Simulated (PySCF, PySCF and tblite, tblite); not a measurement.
# C7H7F: a path driven as ring inversion, and NMR exchange, part 2 of 2

PySCF and tblite. Atoms count from 0. Earlier steps stand in the parts before.

### Step 7. Shieldings, saddle of leg 1: CAM-B3LYP/pcSseg-1

The job: settings as JSON, then the geometry in Å.

```
{"job": {"kind": "nmr", "xc": "CAM-B3LYP", "basis": "pcSseg-1", "pop": false}, "charge": 0, "multiplicity": 1}
F     -2.296946    -0.641865     1.043745
C     -1.493546    -0.434175    -0.104161
C     -0.423480    -1.477074    -0.071487
C      0.902673    -1.369394     0.036163
C      1.733526    -0.196541     0.091695
C      1.360131     1.094579     0.063954
C      0.032356     1.639972    -0.028489
C     -1.145389     1.019130    -0.125108
H     -2.187896    -0.652825    -0.934752
H     -0.845753    -2.474960    -0.093720
H      1.456591    -2.300318     0.067150
H      2.793720    -0.404616     0.163009
H      2.144905     1.838849     0.114805
H      0.003768     2.723225    -0.040775
H     -2.034658     1.636013    -0.182027
```

Log:

```text
coarse grid: 13032 points
cycle   1  E = -370.3884483010  dE =  1.459e+00  |g| = 5.703e-01  |ddm| = 3.718e+00
cycle   2  E = -370.3775581421  dE =  1.089e-02  |g| = 7.152e-01  |ddm| = 1.000e+00
cycle   3  E = -370.4518222471  dE = -7.426e-02  |g| = 5.802e-02  |ddm| = 5.256e-01
cycle   4  E = -370.4524649275  dE = -6.427e-04  |g| = 3.016e-02  |ddm| = 7.099e-02
cycle   5  E = -370.4526902180  dE = -2.253e-04  |g| = 4.795e-03  |ddm| = 3.755e-02
cycle   6  E = -370.4526990917  dE = -8.874e-06  |g| = 2.509e-03  |ddm| = 7.764e-03
final grid: 127664 points
cycle   7  E = -370.5245347130  dE = -3.093e-05  |g| = 4.922e-03  |ddm| = 2.585e-02
cycle   8  E = -370.5245328753  dE =  1.838e-06  |g| = 6.072e-03  |ddm| = 9.563e-03
cycle   9  E = -370.5245405610  dE = -7.686e-06  |g| = 6.149e-04  |ddm| = 4.653e-03
cycle  10  E = -370.5245406509  dE = -8.998e-08  |g| = 1.785e-04  |ddm| = 6.370e-04
cycle  11  E = -370.5245406651  dE = -1.420e-08  |g| = 5.639e-05  |ddm| = 2.993e-04
cycle  12  E = -370.5245406669  dE = -1.785e-09  |g| = 3.200e-05  |ddm| = 9.769e-05
cycle  13  E = -370.5245406674  dE = -4.858e-10  |g| = 8.781e-06  |ddm| = 5.149e-05
converged SCF energy = -370.5245406674

GIAO shielding tensors (ppm)
atom      isotropic    diamagn.    paramagn.     s11        s22        s33       span
  0 F      284.786     476.350    -191.564     66.438    341.286    446.635    380.197
  1 C       92.159     240.382    -148.223     60.314     78.793    137.369     77.056
  2 C       46.434     255.969    -209.535    -63.356     57.443    145.214    208.570
  3 C       47.699     254.189    -206.490    -67.600     54.477    156.221    223.822
  4 C       45.510     254.278    -208.768    -71.498     54.888    153.139    224.637
  5 C       45.508     254.278    -208.770    -71.499     54.886    153.138    224.637
  6 C       47.699     254.188    -206.489    -67.601     54.478    156.219    223.820
  7 C       46.432     255.967    -209.535    -63.359     57.443    145.211    208.569
  8 H       25.376      28.671      -3.296     23.617     24.616     27.895      4.278
  9 H       25.575      29.760      -4.185     22.532     25.429     28.763      6.230
 10 H       25.376      29.761      -4.385     22.678     24.831     28.619      5.941
 11 H       25.473      29.709      -4.236     22.919     25.056     28.443      5.524
 12 H       25.473      29.709      -4.236     22.919     25.056     28.443      5.524
 13 H       25.376      29.761      -4.385     22.678     24.832     28.619      5.941
 14 H       25.575      29.760      -4.185     22.532     25.429     28.763      6.230
```

Wall time 50 s (1 thread of Arm Neoverse N1, shared host); peak memory 0.88 GiB.

This run: HOMO -7.79 eV, LUMO -0.74 eV; dipole 2.16 D.

Orbitals, density, ELF and potential are computed afterwards from the orbital file.

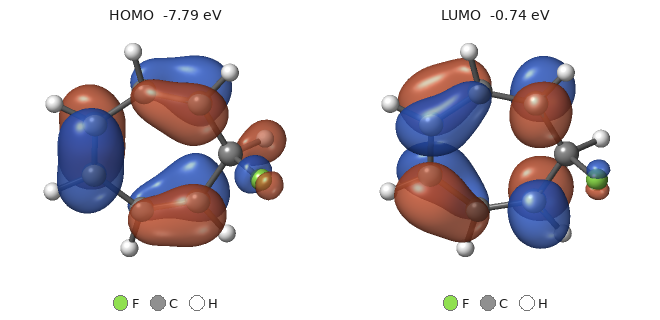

CAM-B3LYP/pcSseg-1 orbitals near the gap, drawn at the value that encloses 70 % of each; the two colours are the two signs.

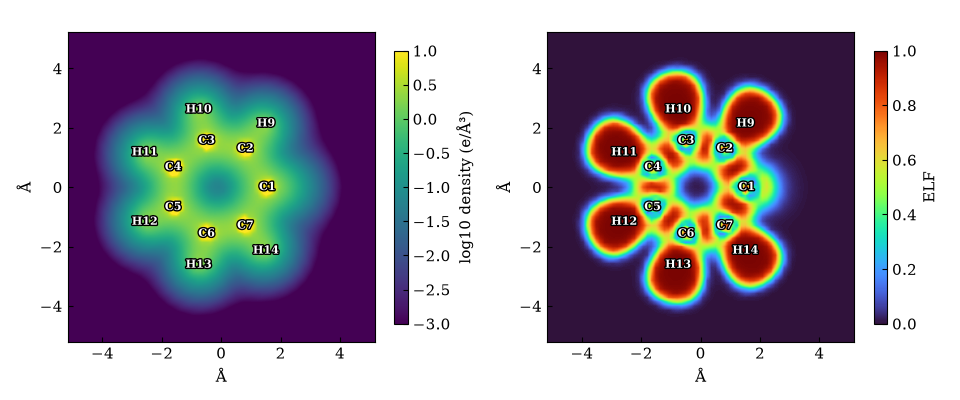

Density (left) and ELF (right) in a plane through or near 13 of the atoms.

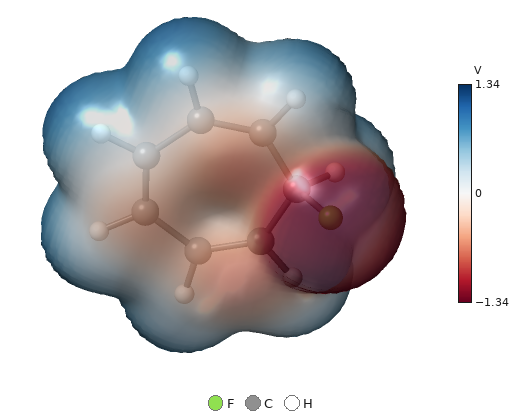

Electrostatic potential on the surface of density 0.002 e/bohr³; red is low, blue high. It runs from -1.34 V near F0 to 0.92 V near H12.

### Step 8. Shieldings, end: CAM-B3LYP/pcSseg-1

The job: settings as JSON, then the geometry in Å.

```
{"job": {"kind": "nmr", "xc": "CAM-B3LYP", "basis": "pcSseg-1", "pop": false}, "charge": 0, "multiplicity": 1}
F     -1.192236    -0.305136     1.630785
C     -1.414581    -0.399964     0.255167
C     -0.484584    -1.392870    -0.361903
C      0.845602    -1.320299    -0.213771
C      1.568288    -0.239580     0.387845
C      1.194035     1.057745     0.359556
C      0.014480     1.562127    -0.277993
C     -1.147997     0.908885    -0.413756
H     -2.461844    -0.703727     0.153936
H     -0.933451    -2.211812    -0.904562
H      1.447809    -2.142493    -0.580151
H      2.542826    -0.485592     0.788955
H      1.882665     1.800571     0.740472
H      0.091285     2.562616    -0.685578
H     -1.956500     1.338817    -0.986496
```

Log:

```text
coarse grid: 13032 points
cycle   1  E = -370.3910215503  dE =  1.512e+00  |g| = 5.654e-01  |ddm| = 3.644e+00
cycle   2  E = -370.3818734230  dE =  9.148e-03  |g| = 6.957e-01  |ddm| = 1.033e+00
cycle   3  E = -370.4540926333  dE = -7.222e-02  |g| = 6.278e-02  |ddm| = 5.405e-01
cycle   4  E = -370.4547605234  dE = -6.679e-04  |g| = 3.573e-02  |ddm| = 8.176e-02
cycle   5  E = -370.4550673330  dE = -3.068e-04  |g| = 8.497e-03  |ddm| = 4.163e-02
cycle   6  E = -370.4550873660  dE = -2.003e-05  |g| = 3.360e-03  |ddm| = 1.032e-02
cycle   7  E = -370.4550916616  dE = -4.296e-06  |g| = 6.999e-04  |ddm| = 4.085e-03
final grid: 127664 points
cycle   8  E = -370.5271491838  dE = -3.260e-05  |g| = 5.078e-03  |ddm| = 2.216e-02
cycle   9  E = -370.5271490685  dE =  1.153e-07  |g| = 5.747e-03  |ddm| = 9.008e-03
cycle  10  E = -370.5271547458  dE = -5.677e-06  |g| = 5.857e-04  |ddm| = 4.359e-03
cycle  11  E = -370.5271548119  dE = -6.609e-08  |g| = 1.939e-04  |ddm| = 6.159e-04
cycle  12  E = -370.5271548244  dE = -1.248e-08  |g| = 6.280e-05  |ddm| = 2.758e-04
cycle  13  E = -370.5271548263  dE = -1.929e-09  |g| = 3.741e-05  |ddm| = 1.020e-04
cycle  14  E = -370.5271548270  dE = -7.074e-10  |g| = 8.451e-06  |ddm| = 6.030e-05
converged SCF energy = -370.5271548270

GIAO shielding tensors (ppm)
atom      isotropic    diamagn.    paramagn.     s11        s22        s33       span
  0 F      394.002     477.277     -83.275    304.257    438.493    439.256    135.000
  1 C       99.964     238.743    -138.780     70.233     79.729    149.929     79.695
  2 C       56.477     257.571    -201.094    -28.200     36.906    160.725    188.925
  3 C       47.709     253.474    -205.765    -67.710     48.219    162.617    230.327
  4 C       43.126     253.279    -210.153    -79.278     45.746    162.910    242.188
  5 C       43.084     253.284    -210.200    -79.296     45.659    162.888    242.183
  6 C       47.737     253.476    -205.740    -67.628     48.250    162.588    230.216
  7 C       56.535     257.584    -201.050    -28.142     37.103    160.643    188.785
  8 H       26.076      29.325      -3.249     23.478     24.235     30.515      7.038
  9 H       25.741      31.001      -5.260     21.523     26.716     28.983      7.460
 10 H       24.881      29.816      -4.935     21.651     25.164     27.828      6.176
 11 H       24.554      29.595      -5.041     21.361     24.901     27.399      6.038
 12 H       24.552      29.592      -5.039     21.364     24.898     27.394      6.030
 13 H       24.880      29.806      -4.926     21.651     25.166     27.823      6.172
 14 H       25.747      30.998      -5.251     21.535     26.716     28.988      7.454
```

Run time: 43 s. Hardware: 1 thread of Arm Neoverse N1, shared host; peak memory 0.84 GiB.

In short: HOMO -8.09 eV, LUMO -0.03 eV; dipole 1.91 D.

### Step 9. Kinetics and line shapes

The job: settings as JSON, then the geometry in Å.

```
{"job": {"smiles": "FC1C=CC=CC=C1", "charge": 0, "mult": 1, "motion": "ring", "what": "7-membered ring", "atoms": [1, 2, 3, 4, 5, 6, 7], "ring": [1, 2, 3, 4, 5, 6, 7], "study": "path", "level": {"kind": "nmr", "xc": "CAM-B3LYP", "basis": "pcSseg-1"}, "fields": [80, 800, 900], "first": 5, "seed": 706, "kind": "path"}, "charge": 0, "multiplicity": 1}
F     -2.654404    -0.778655    -0.442167
C     -1.331856    -0.395340    -0.442075
C     -0.495072    -1.373456     0.318480
C      0.839866    -1.306925     0.300605
C      1.603813    -0.243530    -0.291196
C      1.228061     1.053131    -0.319923
C      0.006988     1.565813     0.237388
C     -1.156457     0.908357     0.268609
H     -1.019681    -0.328087    -1.495265
H     -1.027379    -2.135039     0.867649
H      1.410000    -2.090961     0.780881
H      2.605344    -0.497935    -0.613254
H      1.942302     1.790260    -0.663699
H      0.063751     2.551857     0.678810
H     -2.019689     1.288500     0.793244
```

Log:

```text
stationary points (kcal/mol above the start)
  n  kind          group   xTB      DFT    lowest mode
  0  minimum      Cs       0.00     0.00     124.1
  1  saddle       Cs       6.39     3.26     -72.5
  2  minimum      Cs       1.39     1.31     120.2

GFN2-xTB energies: T/K, barrier G, reaction G (kcal/mol), k forward, k back (1/s)
 150.00     6.78     1.61        418   9.28e+04
 200.00     6.85     1.61   1.38e+05   7.95e+06
 250.00     6.94     1.62   4.51e+06   1.16e+08
 298.15     7.04     1.62    4.3e+07   6.64e+08
 350.00     7.17     1.63   2.44e+08   2.55e+09
 400.00     7.31     1.64   8.48e+08    6.7e+09
 500.00     7.63     1.67   4.84e+09    2.6e+10

CAM-B3LYP/pcSseg-1 + D3(BJ) energies: T/K, barrier G, reaction G (kcal/mol), k forward, k back (1/s)
 150.00     3.65     1.54   1.53e+07   2.65e+09
 200.00     3.71     1.54   3.64e+08   1.75e+10
 250.00     3.80     1.54   2.47e+09   5.49e+10
 298.15     3.91     1.55    8.5e+09   1.16e+11
 350.00     4.04     1.56    2.2e+10   2.07e+11
 400.00     4.18     1.57   4.36e+10   3.14e+11
 500.00     4.49     1.60   1.13e+11   5.66e+11
```

Barriers by level (kcal/mol; entropies in cal/(mol K)). Zero-point and thermal terms come from xTB in every row. ΔG‡ leaves symmetry out; the rate counts one path; effective ΔG‡, where given, is the barrier that would give that rate by Eyring's equation alone:

```csv
level,ΔE‡,with zero-point,ΔH‡,ΔS‡,ΔG‡ (298 K),ΔE of reaction,k at 298 K (1/s),effective ΔG‡
GFN2-xTB,6.39,6.70,6.28,-2.6,7.04,1.39,4.3e+07,7.04
CAM-B3LYP/pcSseg-1 + D3(BJ),3.26,3.57,3.14,-2.6,3.91,1.31,8.5e+09,3.91
```

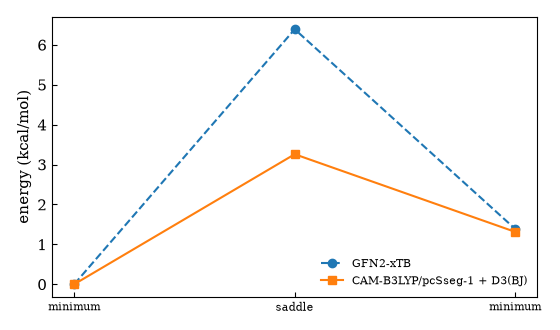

The xTB stationary points, at both levels.

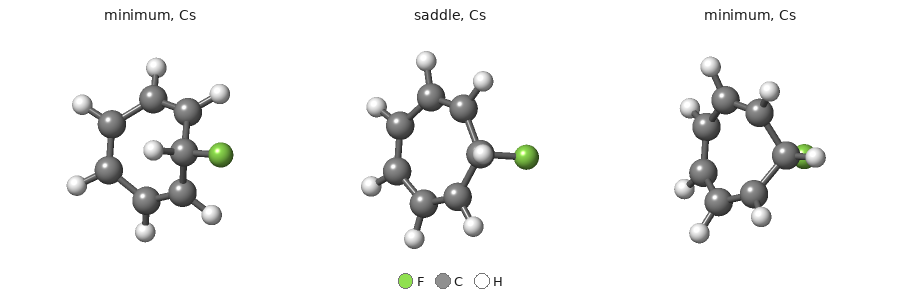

The stationary points in order.

Sites that the driver pairs across this motion, and where their lines would merge (no couplings; faster rotations or exchange between molecules can average them sooner):

| nucleus | sites: shielding (ppm) | proton frequency (MHz) | spread (Hz) | coalescence (K) | lines at 298 K |
| --- | --- | --- | --- | --- | --- |
| ¹⁹F | F0: 399.2; F0 (end): 394.0 | 900 | 4443 | not given | – |
| ¹³C | C1: 89.9; C1 (end): 100.0 | 900 | 2281 | not given | – |
| ¹³C | C3, C6: 55.5; C3, C6 (end): 47.7 | 900 | 1757 | not given | – |
| ¹H | H8: 27.48; H8 (end): 26.08 | 900 | 1259 | not given | – |
| ¹³C | C2, C7: 51.0; C2, C7 (end): 56.5 | 900 | 1236 | not given | – |
| ¹H | H10, H13: 25.46; H10, H13 (end): 24.88 | 900 | 522 | not given | – |
| ¹H | H9, H14: 26.04; H9, H14 (end): 25.74 | 900 | 269 | not given | – |
| ¹H | H11, H12: 24.79; H11, H12 (end): 24.55 | 900 | 212 | not given | – |

A dash: the driver gave no coalescence for this row (it judged the minor form too scarce).

Rows that set an atom against itself at the end compare its shielding in the two forms.

### Step 10. Results

This closing draws on all 2 parts.

```
                             quantity                             value
barrier (CAM-B3LYP/pcSseg-1 + D3(BJ))  ΔE‡ 3.3, ΔG‡(298 K) 3.9 kcal/mol
                   barrier (GFN2-xTB)                  ΔE‡ 6.4 kcal/mol
                        rate at 298 K                       8.5e+09 s⁻¹
                      end of the path       1.3 kcal/mol from the start
```

In words: DFT puts the top 3.3 kcal/mol above the start (xTB: 6.4); the rate from the DFT barrier is 8.5e+09 s⁻¹ at 298 K. An error of 1.4 kcal/mol changes that rate tenfold.
